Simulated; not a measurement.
# doublet C2H2S+ at 5 levels

Aim: a comparison of 5 runs (UHF/STO-3G, UB3LYP/STO-3G, UCAM-B3LYP/STO-3G, RPA@PBE/STO-3G, UCCSDTQ/STO-3G) of doublet C2H2S+. 

The results are computed with an electronic-structure code.

64 further runs of the same task are left out: 5 that didn't finish, 59 set aside as unsound or not needed.

## 1. Starting point

The species is C2H2S+ (5 atoms), meant as a doublet with charge +1. SMILES of the parent species: `C#CS`. The coordinates come from a PBE0-D4/def2-TZVP relaxation. That shape belongs to the parent species and isn't relaxed for this state.

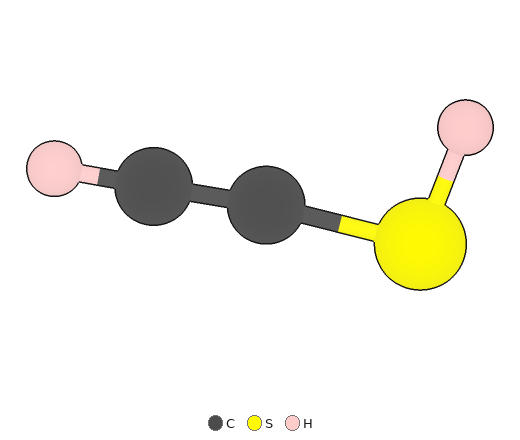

Viewed from a chosen angle; carbon dark grey, sulfur yellow, hydrogen pink.

## 2. The energy at UHF/STO-3G (run 1)

job.yaml

```yaml
crystal:
  periodic: [false, false, false]
  atoms:
    - {symbol: C, position_ang: [-1.196800, -0.342000, 0.001900]}
    - {symbol: C, position_ang: [0.000700, -0.223700, 0.026100]}
    - {symbol: S, position_ang: [1.678900, -0.197600, 0.083400]}
    - {symbol: H, position_ang: [-2.256800, -0.433400, -0.021800]}
    - {symbol: H, position_ang: [1.823900, 1.123100, -0.131000]}
basis:
  gaussian:
    orbitals: STO-3G
total_charge: 1
hamiltonian:
  xc: hf
accuracy: high
magnetization:
  spin_polarized: true
  initial_magnetization: 1
```

Run with:

```bash
$ dft run job.yaml --threads 1 --pin off --max-ram 2610MiB --events-out events.jsonl --progress --plain --runs-dir runs
```

Standard output:

```text
Warning: RAYON_NUM_THREADS=1 ignored (pool sized by the plan → 1); use --threads N
Functional definition: HF
  name "HF"
  exchange = exact_x
  correlation = 0
371 factors; integrals over basis functions are off by at most 1.6e-8 eV
mean field evaluation 1: about -12756.0000 eV, gradient 9.0e0 eV
mean field evaluation 2: about -12756.0153 eV, gradient 8.9e0 eV
mean field evaluation 4: about -12756.8145 eV, gradient 1.6e0 eV
mean field evaluation 8: about -12756.9603 eV, gradient 5.8e-1 eV
mean field evaluation 16: about -12757.0097 eV, gradient 1.1e-6 eV
mean field -12757.00968708 eV, -468.8114589884 hartree, gradient 2.1e-8 eV, S^2 1.019458; 0 other end points of the search recorded, 0 dependent functions left out
reference -12757.00968708 eV, -468.8114589884 hartree; 15, 14 occupied and 6, 7 virtual orbitals, 371 factors
Total energy: -12757.00968708 eV, -468.8114589884 hartree
```

Wall time 0.16 s (1 thread of Arm Neoverse V1, shared host).

## 3. The energy at UB3LYP/STO-3G (run 2)

Changes to job.yaml since step 2:

```diff
@@ -12,5 +12,2 @@
 total_charge: 1
-hamiltonian:
-  xc: hf
-accuracy: high
 magnetization:
@@ -18 +15,4 @@
   initial_magnetization: 1
+hamiltonian:
+  xc: {name: B3LYP}
+accuracy: high
```

Run with:

```bash
$ dft run job.yaml --threads 1 --pin off --max-ram 2610MiB --events-out events.jsonl --progress --plain --runs-dir runs
```

Standard output:

```text
Warning: RAYON_NUM_THREADS=1 ignored (pool sized by the plan → 1); use --threads N
Functional definition: B3LYP
  name "B3LYP"
  parameter a0 = 0.2
  parameter ax = 0.72
  parameter ac = 0.81
  exchange = (1 - a0 - ax)*slater_x + ax*b88_x + a0*exact_x
  correlation = (1 - ac)*vwn_rpa_c + ac*lyp_c
371 factors; integrals over basis functions are off by at most 1.6e-8 eV
mean field evaluation 1: about -12783.8274 eV, gradient 1.6e1 eV
mean field evaluation 2: about -12780.8808 eV, gradient 2.3e1 eV
mean field evaluation 4: about -12786.0512 eV, gradient 2.6e0 eV
mean field evaluation 8: about -12786.0238 eV, gradient 5.0e-2 eV
mean field evaluation 16: about -12786.0239 eV, gradient 8.1e-6 eV
mean field -12786.02388230 eV, -469.8777109962 hartree, gradient 7.0e-8 eV, S^2 0.760607; 0 other end points of the search recorded, 0 dependent functions left out
reference -12786.02390965 eV, -469.8777120015 hartree; 15, 14 occupied and 6, 7 virtual orbitals, 371 factors
Total energy: -12786.02390965 eV, -469.8777120015 hartree
```

Wall time 2 s (1 thread of Arm Neoverse V1, shared host); peak memory 0.13 GiB.

Runs 3 to 4 aren't shown in full; the table further down has their settings and results.

## 4. The energy at UCCSDTQ/STO-3G (run 5)

run.yaml

```yaml
crystal:
  periodic: [false, false, false]
  atoms:
    - symbol: C
      position_ang: [-1.196800, -0.342000, 0.001900]
    - symbol: C
      position_ang: [0.000700, -0.223700, 0.026100]
    - symbol: S
      position_ang: [1.678900, -0.197600, 0.083400]
    - symbol: H
      position_ang: [-2.256800, -0.433400, -0.021800]
    - symbol: H
      position_ang: [1.823900, 1.123100, -0.131000]
basis:
  gaussian:
    orbitals: STO-3G
scf:
  omitted_lower_state_checks: [cluster_reference, increment]
accuracy: high
correlation:
  method: ccsdtq
  frozen_orbitals: {C: 1, H: 0, S: 5}
total_charge: 1
magnetization:
  spin_polarized: true
  initial_magnetization: 1
```

Run with:

```bash
$ dft run run.yaml --threads 1 --pin off --max-ram 2610MiB --events-out events.jsonl --progress --plain --runs-dir runs
```

Standard output:

```text
Warning: RAYON_NUM_THREADS=1 ignored (pool sized by the plan → 1); use --threads N
[... 12 lines left out ...]
7 core orbitals not correlated: weight in the atoms' cores, before any rotation towards them, 1.000 or more for the frozen orbitals, at most 0.000 for the correlated occupied ones
[... 33 lines left out ...]
Total energy: -12762.24903387 eV, -469.0040014317 hartree
Checks for a lower state left out: cluster_reference, increment
```

Run time: 69 s. Hardware: 1 thread of Arm Neoverse V1, shared host; peak memory 0.41 GiB.

## 5. All runs side by side

```
run              level  frozen core orbitals  energy (Eh)   ⟨S²⟩  wall time
  1         UHF/STO-3G                     –  -468.811459  1.019     0.16 s
  2      UB3LYP/STO-3G                     –  -469.877712  0.761        2 s
  3  UCAM-B3LYP/STO-3G                     –  -469.809255  0.768      2.4 s
  4     RPA@PBE/STO-3G                     7  -469.078310  0.755      2.9 s
  5     UCCSDTQ/STO-3G                     7  -469.004001  1.019       69 s
```

## 6. Summary of results

```
                                          quantity          value
                               run 5: total energy  -469.00400 Eh
run 5: correlation energy (7 core orbitals frozen)     -192.5 mEh
          run 5: ⟨S²⟩ of the reference determinant          1.019
                              run 5: T1 diagnostic          0.044
```

Totals of different functionals can't be ranked against each other. In runs 1, 2, 3, 4, 5 the basis is minimal, so the values are rough. Spin contamination of the reference: run 1 ⟨S²⟩ = 1.02, run 5 ⟨S²⟩ = 1.02. All runs together took 76 s, the longest 69 s.
